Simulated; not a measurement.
Molecular dynamics of AlNH$_{3}$ClOF (part 1 of 3)

System: AlNH$_{3}$ClOF, multiplicity 2.
Method: UKS BHLYP/def2-SVP.

It belongs to a series of runs on one base structure; here: dynamics from the highest image of the converged band. Figures and captions count atoms from 1; the log counts them from 0 in places.

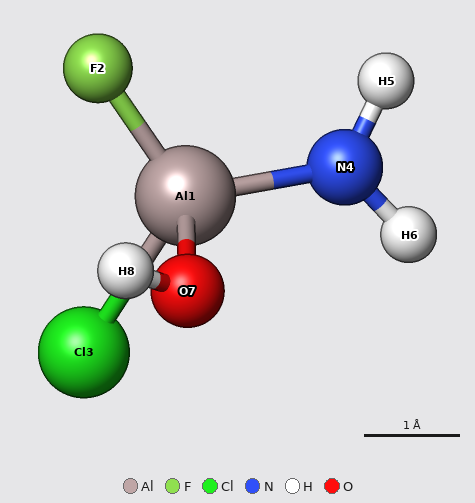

Figure 1. The structure as given in the input (ball-and-stick view, seen at a tilt; atoms are numbered from 1 in the order of the input). Sticks mark near contacts. Bond lengths as drawn: Al–Cl 2.14 Å, Al–F 1.66 Å, Al–N 1.78 Å, Al–O 1.85 Å, H–N 1.01 Å and H–O 0.97 Å.

## Input file
```yaml
crystal:
  periodic: [false, false, false]
  atoms:
    - { symbol: Al, position_ang: [-0.157221, -0.38733, 0.553515] }
    - { symbol: F, position_ang: [0.052218, -1.942243, 1.095779] }
    - { symbol: Cl, position_ang: [1.654806, 0.700565, 0.202533] }
    - { symbol: "N", position_ang: [-1.557837, -0.106114, -0.500481] }
    - { symbol: H, position_ang: [-2.260365, -0.798813, -0.704314] }
    - { symbol: H, position_ang: [-1.804535, 0.775083, -0.921492] }
    - { symbol: O, position_ang: [-0.338993, 0.667979, 2.058297] }
    - { symbol: H, position_ang: [-0.077369, 0.289776, 2.908263] }
magnetization:
  spin_polarized: true
  initial_magnetization: 1
basis:
  gaussian: { orbitals: def2-SVP }
hamiltonian:
  xc: { name: BHLYP }
md:
  timestep: 0.5
  n_steps: 200
  ensemble: nve
  temperature: 100.0
  initial_velocities: maxwell_boltzmann
  seed: 4539
```

Command:
```bash
dft run input.yaml --threads 4 --pin off --max-ram 5120MiB --backend cpu --events-out ev --progress --plain --runs-dir out
```

## Output
```
Engine: dft, aarch64-unknown-linux-gnu
Functional definition: BHLYP
  parameter a = 0.5
  exchange = (1 - a)*b88_x + a*exact_x
  correlation = lyp_c
933 factors; integrals over basis functions are off by at most 3.5e-4 eV
mean field evaluation 1: about -25401.6807 eV, gradient 5.0e1 eV
mean field evaluation 2: about -25393.3781 eV, gradient 6.7e1 eV
mean field evaluation 4: about -25411.8233 eV, gradient 6.7e0 eV
mean field evaluation 8: about -25412.1642 eV, gradient 5.2e-1 eV
mean field evaluation 16: about -25412.2092 eV, gradient 1.6e-2 eV
mean field evaluation 32: about -25412.2092 eV, gradient 2.1e-5 eV
mean field -25412.20918936 eV, -933.8814626949 hartree, gradient 2.1e-5 eV, S^2 0.761508; 4 other end points of the search recorded, 0 dependent functions left out
the calculation of the forces begins
reference -25412.20935072 eV, -933.8814686248 hartree; 29, 28 occupied and 64, 65 virtual orbitals, 933 factors
md step     0: t =     0.00 fs  T =   100.0 K  F+E_penalty+E_count = -25412.20918936 eV  E_kin = 0.077556 eV  conserved = -25412.13163336 eV  (86 SCF iters)
these checks for a lower state are left out or cut short: starts, cluster_reference, orbital_swaps, neighbouring_geometries, increment
933 factors; integrals over basis functions are off by at most 3.5e-4 eV
mean field -25412.20767658 eV, -933.8814071014 hartree, gradient 2.9e-5 eV, S^2 0.761341; 0 other end points of the search recorded, 0 dependent functions left out
the calculation of the forces begins
reference -25412.20783821 eV, -933.8814130410 hartree; 29, 28 occupied and 64, 65 virtual orbitals, 933 factors
md step     1: t =     0.50 fs  T =    98.1 K  F+E_penalty+E_count = -25412.20767658 eV  E_kin = 0.076093 eV  conserved = -25412.13158402 eV  (51 SCF iters)
[... from here on the SCF iterations and repeated set-up lines of each step are left out, up to the last step ...]
md step     2: t =     1.00 fs  T =    93.1 K  F+E_penalty+E_count = -25412.20370978 eV  E_kin = 0.072241 eV  conserved = -25412.13146907 eV  (53 SCF iters)
md step     3: t =     1.50 fs  T =    87.3 K  F+E_penalty+E_count = -25412.19906457 eV  E_kin = 0.067721 eV  conserved = -25412.13134308 eV  (49 SCF iters)
md step     4: t =     2.00 fs  T =    83.1 K  F+E_penalty+E_count = -25412.19570263 eV  E_kin = 0.064442 eV  conserved = -25412.13126027 eV  (49 SCF iters)
md step     5: t =     2.50 fs  T =    82.1 K  F+E_penalty+E_count = -25412.19491899 eV  E_kin = 0.063665 eV  conserved = -25412.13125409 eV  (68 SCF iters)
md step     6: t =     3.00 fs  T =    84.4 K  F+E_penalty+E_count = -25412.19681097 eV  E_kin = 0.065484 eV  conserved = -25412.13132670 eV  (50 SCF iters)
md step     7: t =     3.50 fs  T =    88.7 K  F+E_penalty+E_count = -25412.20024413 eV  E_kin = 0.068796 eV  conserved = -25412.13144832 eV  (52 SCF iters)
md step     8: t =     4.00 fs  T =    92.5 K  F+E_penalty+E_count = -25412.20332433 eV  E_kin = 0.071757 eV  conserved = -25412.13156687 eV  (50 SCF iters)
md step     9: t =     4.50 fs  T =    93.6 K  F+E_penalty+E_count = -25412.20421819 eV  E_kin = 0.072591 eV  conserved = -25412.13162707 eV  (63 SCF iters)
md step    10: t =     5.00 fs  T =    90.8 K  F+E_penalty+E_count = -25412.20201315 eV  E_kin = 0.070418 eV  conserved = -25412.13159536 eV  (63 SCF iters)
md step    11: t =     5.50 fs  T =    84.8 K  F+E_penalty+E_count = -25412.19722484 eV  E_kin = 0.065744 eV  conserved = -25412.13148100 eV  (63 SCF iters)
md step    12: t =     6.00 fs  T =    77.7 K  F+E_penalty+E_count = -25412.19163679 eV  E_kin = 0.060298 eV  conserved = -25412.13133839 eV  (60 SCF iters)
md step    13: t =     6.50 fs  T =    72.5 K  F+E_penalty+E_count = -25412.18745289 eV  E_kin = 0.056211 eV  conserved = -25412.13124208 eV  (50 SCF iters)
md step    14: t =     7.00 fs  T =    70.8 K  F+E_penalty+E_count = -25412.18615419 eV  E_kin = 0.054909 eV  conserved = -25412.13124469 eV  (50 SCF iters)
md step    15: t =     7.50 fs  T =    72.7 K  F+E_penalty+E_count = -25412.18770112 eV  E_kin = 0.056357 eV  conserved = -25412.13134385 eV  (52 SCF iters)
md step    16: t =     8.00 fs  T =    76.2 K  F+E_penalty+E_count = -25412.19056879 eV  E_kin = 0.059085 eV  conserved = -25412.13148398 eV  (60 SCF iters)
md step    17: t =     8.50 fs  T =    78.7 K  F+E_penalty+E_count = -25412.19259055 eV  E_kin = 0.060999 eV  conserved = -25412.13159106 eV  (58 SCF iters)
md step    18: t =     9.00 fs  T =    78.0 K  F+E_penalty+E_count = -25412.19209319 eV  E_kin = 0.060479 eV  conserved = -25412.13161424 eV  (58 SCF iters)
md step    19: t =     9.50 fs  T =    73.7 K  F+E_penalty+E_count = -25412.18868968 eV  E_kin = 0.057141 eV  conserved = -25412.13154856 eV  (59 SCF iters)
md step    20: t =    10.00 fs  T =    67.0 K  F+E_penalty+E_count = -25412.18337390 eV  E_kin = 0.051944 eV  conserved = -25412.13143009 eV  (59 SCF iters)
md step    21: t =    10.50 fs  T =    60.2 K  F+E_penalty+E_count = -25412.17797419 eV  E_kin = 0.046660 eV  conserved = -25412.13131379 eV  (59 SCF iters)
md step    22: t =    11.00 fs  T =    55.5 K  F+E_penalty+E_count = -25412.17429898 eV  E_kin = 0.043050 eV  conserved = -25412.13124888 eV  (56 SCF iters)
md step    23: t =    11.50 fs  T =    54.3 K  F+E_penalty+E_count = -25412.17336216 eV  E_kin = 0.042101 eV  conserved = -25412.13126091 eV  (57 SCF iters)
md step    24: t =    12.00 fs  T =    56.3 K  F+E_penalty+E_count = -25412.17497679 eV  E_kin = 0.043633 eV  conserved = -25412.13134416 eV  (55 SCF iters)
md step    25: t =    12.50 fs  T =    59.8 K  F+E_penalty+E_count = -25412.17784543 eV  E_kin = 0.046382 eV  conserved = -25412.13146389 eV  (58 SCF iters)
md step    26: t =    13.00 fs  T =    62.6 K  F+E_penalty+E_count = -25412.18011012 eV  E_kin = 0.048542 eV  conserved = -25412.13156815 eV  (57 SCF iters)
md step    27: t =    13.50 fs  T =    62.6 K  F+E_penalty+E_count = -25412.18016803 eV  E_kin = 0.048560 eV  conserved = -25412.13160786 eV  (56 SCF iters)
md step    28: t =    14.00 fs  T =    59.1 K  F+E_penalty+E_count = -25412.17743153 eV  E_kin = 0.045872 eV  conserved = -25412.13155996 eV  (56 SCF iters)
md step    29: t =    14.50 fs  T =    53.2 K  F+E_penalty+E_count = -25412.17267226 eV  E_kin = 0.041229 eV  conserved = -25412.13144324 eV  (56 SCF iters)
md step    30: t =    15.00 fs  T =    46.9 K  F+E_penalty+E_count = -25412.16771471 eV  E_kin = 0.036400 eV  conserved = -25412.13131465 eV  (98 SCF iters)
md step    31: t =    15.50 fs  T =    42.9 K  F+E_penalty+E_count = -25412.16455145 eV  E_kin = 0.033310 eV  conserved = -25412.13124172 eV  (55 SCF iters)
md step    32: t =    16.00 fs  T =    42.6 K  F+E_penalty+E_count = -25412.16430797 eV  E_kin = 0.033044 eV  conserved = -25412.13126406 eV  (50 SCF iters)
md step    33: t =    16.50 fs  T =    45.5 K  F+E_penalty+E_count = -25412.16664011 eV  E_kin = 0.035271 eV  conserved = -25412.13136893 eV  (58 SCF iters)
md step    34: t =    17.00 fs  T =    49.6 K  F+E_penalty+E_count = -25412.16992819 eV  E_kin = 0.038429 eV  conserved = -25412.13149911 eV  (58 SCF iters)
md step    35: t =    17.50 fs  T =    52.3 K  F+E_penalty+E_count = -25412.17214942 eV  E_kin = 0.040562 eV  conserved = -25412.13158753 eV  (62 SCF iters)
md step    36: t =    18.00 fs  T =    52.0 K  F+E_penalty+E_count = -25412.17190974 eV  E_kin = 0.040316 eV  conserved = -25412.13159387 eV  (60 SCF iters)
md step    37: t =    18.50 fs  T =    48.4 K  F+E_penalty+E_count = -25412.16907669 eV  E_kin = 0.037555 eV  conserved = -25412.13152125 eV  (58 SCF iters)
md step    38: t =    19.00 fs  T =    43.0 K  F+E_penalty+E_count = -25412.16474807 eV  E_kin = 0.033340 eV  conserved = -25412.13140821 eV  (59 SCF iters)
md step    39: t =    19.50 fs  T =    37.9 K  F+E_penalty+E_count = -25412.16066483 eV  E_kin = 0.029358 eV  conserved = -25412.13130675 eV  (56 SCF iters)
md step    40: t =    20.00 fs  T =    35.0 K  F+E_penalty+E_count = -25412.15840287 eV  E_kin = 0.027144 eV  conserved = -25412.13125930 eV  (56 SCF iters)
md step    41: t =    20.50 fs  T =    35.4 K  F+E_penalty+E_count = -25412.15870256 eV  E_kin = 0.027419 eV  conserved = -25412.13128403 eV  (55 SCF iters)
md step    42: t =    21.00 fs  T =    38.4 K  F+E_penalty+E_count = -25412.16118021 eV  E_kin = 0.029811 eV  conserved = -25412.13136949 eV  (56 SCF iters)
md step    43: t =    21.50 fs  T =    42.6 K  F+E_penalty+E_count = -25412.16450756 eV  E_kin = 0.033028 eV  conserved = -25412.13147937 eV  (57 SCF iters)
md step    44: t =    22.00 fs  T =    45.7 K  F+E_penalty+E_count = -25412.16698428 eV  E_kin = 0.035419 eV  conserved = -25412.13156567 eV  (57 SCF iters)
md step    45: t =    22.50 fs  T =    46.0 K  F+E_penalty+E_count = -25412.16728944 eV  E_kin = 0.035702 eV  conserved = -25412.13158792 eV  (59 SCF iters)
md step    46: t =    23.00 fs  T =    43.3 K  F+E_penalty+E_count = -25412.16510668 eV  E_kin = 0.033574 eV  conserved = -25412.13153253 eV  (57 SCF iters)
md step    47: t =    23.50 fs  T =    38.6 K  F+E_penalty+E_count = -25412.16132288 eV  E_kin = 0.029900 eV  conserved = -25412.13142310 eV  (56 SCF iters)
md step    48: t =    24.00 fs  T =    34.0 K  F+E_penalty+E_count = -25412.15765039 eV  E_kin = 0.026337 eV  conserved = -25412.13131296 eV  (55 SCF iters)
md step    49: t =    24.50 fs  T =    31.6 K  F+E_penalty+E_count = -25412.15579881 eV  E_kin = 0.024540 eV  conserved = -25412.13125920 eV  (56 SCF iters)
md step    50: t =    25.00 fs  T =    32.6 K  F+E_penalty+E_count = -25412.15659900 eV  E_kin = 0.025308 eV  conserved = -25412.13129067 eV  (54 SCF iters)
md step    51: t =    25.50 fs  T =    36.3 K  F+E_penalty+E_count = -25412.15956496 eV  E_kin = 0.028175 eV  conserved = -25412.13139018 eV  (55 SCF iters)
md step    52: t =    26.00 fs  T =    40.8 K  F+E_penalty+E_count = -25412.16315748 eV  E_kin = 0.031653 eV  conserved = -25412.13150436 eV  (56 SCF iters)
md step    53: t =    26.50 fs  T =    43.9 K  F+E_penalty+E_count = -25412.16559960 eV  E_kin = 0.034025 eV  conserved = -25412.13157508 eV  (56 SCF iters)
md step    54: t =    27.00 fs  T =    44.1 K  F+E_penalty+E_count = -25412.16577221 eV  E_kin = 0.034202 eV  conserved = -25412.13157061 eV  (58 SCF iters)
md step    55: t =    27.50 fs  T =    41.5 K  F+E_penalty+E_count = -25412.16371374 eV  E_kin = 0.032215 eV  conserved = -25412.13149827 eV  (55 SCF iters)
md step    56: t =    28.00 fs  T =    37.6 K  F+E_penalty+E_count = -25412.16052074 eV  E_kin = 0.029125 eV  conserved = -25412.13139555 eV  (55 SCF iters)
md step    57: t =    28.50 fs  T =    34.1 K  F+E_penalty+E_count = -25412.15777556 eV  E_kin = 0.026466 eV  conserved = -25412.13130925 eV  (60 SCF iters)
md step    58: t =    29.00 fs  T =    32.9 K  F+E_penalty+E_count = -25412.15681789 eV  E_kin = 0.025543 eV  conserved = -25412.13127513 eV  (57 SCF iters)
md step    59: t =    29.50 fs  T =    34.7 K  F+E_penalty+E_count = -25412.15818150 eV  E_kin = 0.026876 eV  conserved = -25412.13130523 eV  (56 SCF iters)
md step    60: t =    30.00 fs  T =    38.7 K  F+E_penalty+E_count = -25412.16140080 eV  E_kin = 0.030016 eV  conserved = -25412.13138521 eV  (58 SCF iters)
md step    61: t =    30.50 fs  T =    43.5 K  F+E_penalty+E_count = -25412.16523436 eV  E_kin = 0.033754 eV  conserved = -25412.13148068 eV  (58 SCF iters)
md step    62: t =    31.00 fs  T =    47.3 K  F+E_penalty+E_count = -25412.16820538 eV  E_kin = 0.036655 eV  conserved = -25412.13155036 eV  (59 SCF iters)
md step    63: t =    31.50 fs  T =    48.6 K  F+E_penalty+E_count = -25412.16924758 eV  E_kin = 0.037685 eV  conserved = -25412.13156258 eV  (58 SCF iters)
md step    64: t =    32.00 fs  T =    47.3 K  F+E_penalty+E_count = -25412.16819431 eV  E_kin = 0.036684 eV  conserved = -25412.13150998 eV  (56 SCF iters)
md step    65: t =    32.50 fs  T =    44.4 K  F+E_penalty+E_count = -25412.16588492 eV  E_kin = 0.034470 eV  conserved = -25412.13141525 eV  (102 SCF iters)
md step    66: t =    33.00 fs  T =    41.9 K  F+E_penalty+E_count = -25412.16380216 eV  E_kin = 0.032478 eV  conserved = -25412.13132374 eV  (57 SCF iters)
md step    67: t =    33.50 fs  T =    41.4 K  F+E_penalty+E_count = -25412.16336630 eV  E_kin = 0.032084 eV  conserved = -25412.13128225 eV  (53 SCF iters)
md step    68: t =    34.00 fs  T =    43.7 K  F+E_penalty+E_count = -25412.16521628 eV  E_kin = 0.033903 eV  conserved = -25412.13131346 eV  (53 SCF iters)
md step    69: t =    34.50 fs  T =    48.3 K  F+E_penalty+E_count = -25412.16886657 eV  E_kin = 0.037465 eV  conserved = -25412.13140147 eV  (54 SCF iters)
md step    70: t =    35.00 fs  T =    53.4 K  F+E_penalty+E_count = -25412.17295351 eV  E_kin = 0.041454 eV  conserved = -25412.13150000 eV  (59 SCF iters)
md step    71: t =    35.50 fs  T =    57.2 K  F+E_penalty+E_count = -25412.17594389 eV  E_kin = 0.044385 eV  conserved = -25412.13155910 eV  (56 SCF iters)
md step    72: t =    36.00 fs  T =    58.5 K  F+E_penalty+E_count = -25412.17690342 eV  E_kin = 0.045351 eV  conserved = -25412.13155227 eV  (58 SCF iters)
md step    73: t =    36.50 fs  T =    57.3 K  F+E_penalty+E_count = -25412.17591237 eV  E_kin = 0.044425 eV  conserved = -25412.13148746 eV  (56 SCF iters)
md step    74: t =    37.00 fs  T =    54.9 K  F+E_penalty+E_count = -25412.17395474 eV  E_kin = 0.042556 eV  conserved = -25412.13139854 eV  (55 SCF iters)
md step    75: t =    37.50 fs  T =    53.0 K  F+E_penalty+E_count = -25412.17240108 eV  E_kin = 0.041075 eV  conserved = -25412.13132636 eV  (60 SCF iters)
md step    76: t =    38.00 fs  T =    53.0 K  F+E_penalty+E_count = -25412.17237377 eV  E_kin = 0.041073 eV  conserved = -25412.13130057 eV  (57 SCF iters)
md step    77: t =    38.50 fs  T =    55.4 K  F+E_penalty+E_count = -25412.17427968 eV  E_kin = 0.042950 eV  conserved = -25412.13132925 eV  (58 SCF iters)
md step    78: t =    39.00 fs  T =    59.7 K  F+E_penalty+E_count = -25412.17767801 eV  E_kin = 0.046280 eV  conserved = -25412.13139820 eV  (61 SCF iters)
md step    79: t =    39.50 fs  T =    64.5 K  F+E_penalty+E_count = -25412.18150037 eV  E_kin = 0.050023 eV  conserved = -25412.13147780 eV  (59 SCF iters)
md step    80: t =    40.00 fs  T =    68.3 K  F+E_penalty+E_count = -25412.18451401 eV  E_kin = 0.052979 eV  conserved = -25412.13153493 eV  (58 SCF iters)
md step    81: t =    40.50 fs  T =    70.0 K  F+E_penalty+E_count = -25412.18584238 eV  E_kin = 0.054297 eV  conserved = -25412.13154517 eV  (58 SCF iters)
md step    82: t =    41.00 fs  T =    69.4 K  F+E_penalty+E_count = -25412.18534482 eV  E_kin = 0.053842 eV  conserved = -25412.13150278 eV  (58 SCF iters)
md step    83: t =    41.50 fs  T =    67.4 K  F+E_penalty+E_count = -25412.18369929 eV  E_kin = 0.052274 eV  conserved = -25412.13142501 eV  (58 SCF iters)
md step    84: t =    42.00 fs  T =    65.5 K  F+E_penalty+E_count = -25412.18212517 eV  E_kin = 0.050778 eV  conserved = -25412.13134740 eV  (60 SCF iters)
md step    85: t =    42.50 fs  T =    65.1 K  F+E_penalty+E_count = -25412.18182556 eV  E_kin = 0.050516 eV  conserved = -25412.13130918 eV  (59 SCF iters)
md step    86: t =    43.00 fs  T =    67.1 K  F+E_penalty+E_count = -25412.18338599 eV  E_kin = 0.052054 eV  conserved = -25412.13133177 eV  (60 SCF iters)
md step    87: t =    43.50 fs  T =    71.0 K  F+E_penalty+E_count = -25412.18645310 eV  E_kin = 0.055049 eV  conserved = -25412.13140427 eV  (58 SCF iters)
md step    88: t =    44.00 fs  T =    75.3 K  F+E_penalty+E_count = -25412.18990566 eV  E_kin = 0.058418 eV  conserved = -25412.13148813 eV  (59 SCF iters)
md step    89: t =    44.50 fs  T =    78.5 K  F+E_penalty+E_count = -25412.19244376 eV  E_kin = 0.060904 eV  conserved = -25412.13153970 eV  (58 SCF iters)
```

Timing: the BHLYP/def2-SVP dynamics run behind this (8 atoms in its input) took 7.8 min (wall time) on 4 threads of Arm Neoverse V1, with a peak memory of 0.29 GiB. The host was shared with other jobs. The program was a development build.
